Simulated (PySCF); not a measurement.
## Electronic structure of C₂H₄···H₄P (charge +1) in real space

```xyz
11

C    -0.4925   -0.0647    0.2158
C     0.8361    0.0128    0.0741
H    -1.1360    0.8020    0.0415
H    -0.9773   -0.9792    0.5687
H     1.3247    0.9452   -0.2215
H     1.4858   -0.8357    0.3053
P    -0.1846   -1.0509   -3.2948
H     0.0880   -2.4242   -3.4578
H    -1.5008   -0.8175   -3.7424
H    -0.0282   -0.6447   -1.9111
H     0.6898   -0.3359   -4.1382
```

Geometry: PBE0-D3(BJ)/def2-SVPD.

All numbers below come from wB97M-D3(BJ)/def2-TZVPD, SCF density, gas phase in PySCF 2.14.0.

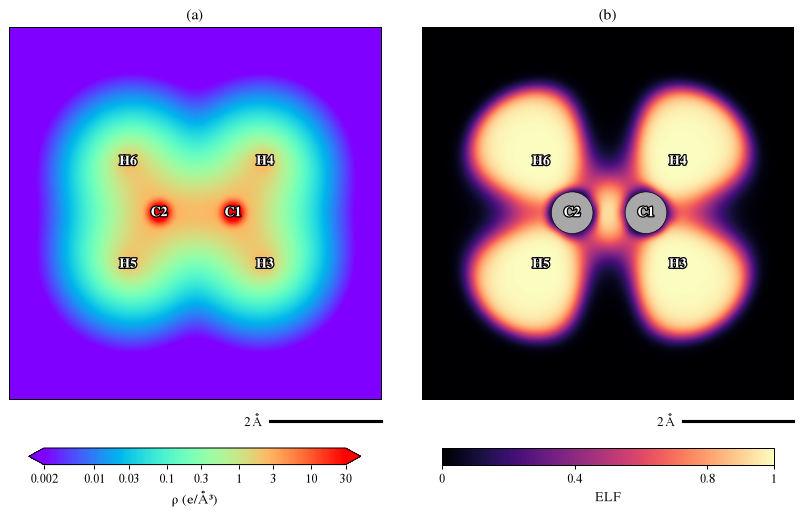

Figure 1. (a) electron density; (b) electron localisation function on the plane of atoms H3, C1 and H4. Grey discs cover the atomic cores in the ELF map.

Q: Interpret the plot.

A: Atoms in the plane: C and H. C–C (1.34 Å): ρ at the midpoint is about 2.3 e/Å³; the ELF peaks at about 0.95 between the atoms: a short, multiple covalent bond. C–H (1.09 Å): ρ at the midpoint is about 2 e/Å³; the ELF climbs to about 1 towards the hydrogen, as it does in any bond to H; a covalent bond by its length.

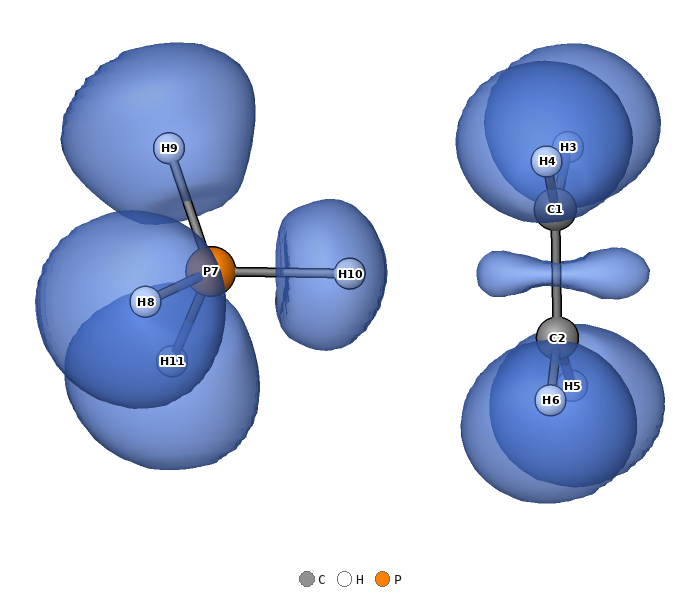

Figure 2. Isosurface of the ELF at 0.85 (blue), seen across its widest extent. Core shells and regions of very low density are left out.

Q: Identify the bonds, lone pairs and shells in this picture.

A: At this value the surface marks out one region between bonded C–C atoms (shared pairs) and eight regions around hydrogen nuclei. Profiles from the grid: C1···H10 (2.25 Å): the ELF dips to about 0.20 between them.

The PySCF run behind this (11 atoms in its input) took 48 s on one thread of Arm Neoverse V1, with a peak memory of 0.62 GiB. The host was shared with other jobs, which can slow a run.
